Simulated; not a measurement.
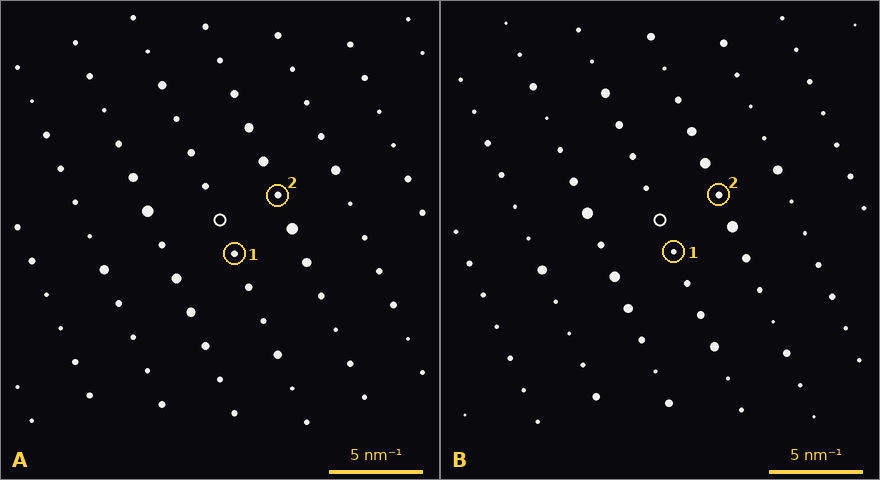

Kinematic electron diffraction patterns (120 kV, B = 0.5 Å², same scale) along [110] of the run's own cell, for the start and the end of one relaxation of TiGa4 with the program, DFT, PAW plane waves, r2scan+U. k mesh 5×5×4. The start is a generated model structure, and the relaxation ends in the nearest stationary point of its symmetry, not necessarily the ground state. Spot 1 is 0 0 -1 and spot 2 is -1 1 0 in both.

Start structure:

```yaml
crystal:
  lattice:
    - [0.00218, 4.18844, 0.01317]
    - [4.14825, 0.00218, 0.01537]
    - [2.05658, 2.07934, -5.04841]
  atoms:
    - { symbol: Ga, position: [0.75810, 0.27266, 0.47641] }
    - { symbol: Ga, position: [0.23364, 0.71771, 0.49782] }
    - { symbol: Ga, position: [0.37547, 0.43083, 0.26059] }
    - { symbol: Ga, position: [0.61977, 0.60060, 0.78251] }
    - { symbol: Ti, position: [0.98523, 0.04711, 0.98446] }
```

Which pattern belongs to the start structure, and which to the relaxed one?

Answer. A is the start: its cell gives d(1) = 5.063 Å, d(2) = 2.946 Å and an angle of 90.0°. B is the relaxed structure, with d(1) = 5.383 Å (+6.3 %), d(2) = 2.898 Å (-1.6 %) and 89.8°.

Name reflections whose intensity changes strongly on relaxation.

Answer. 2 -2 -1 goes from 11 to 1.3 % of the strongest spot; 0 0 3 goes from 7.3 to 21 % of the strongest spot; 1 -1 -5 goes from 7.5 to 21 % of the strongest spot.

What did the relaxation do to the structure and the energy?

Answer. The volume changed by +8.8 % to 19.14 Å³ an atom; with the mean shift removed, the atoms moved by up to 0.38 Å relative to the cell (Ga most); the space group went from P1 (No. 1) to P-1 (No. 2); the free energy fell by 290 meV an atom. Relaxed cell: a = 4.200 Å, b = 4.241 Å, c = 5.634 Å, α = 77.42°, β = 77.84°, γ = 86.75°.

Time and hardware: the run behind this (5 atoms in its input) took 73 min of wall time on 2 threads of Arm Neoverse N1, with a peak memory of 0.92 GiB. The command was `dft run input.yaml --threads 2 --pin off --max-ram 4096MiB --backend cpu --events-out ev --progress --plain --runs-dir out`. The host was shared, so the time is rough. The program was a development build.
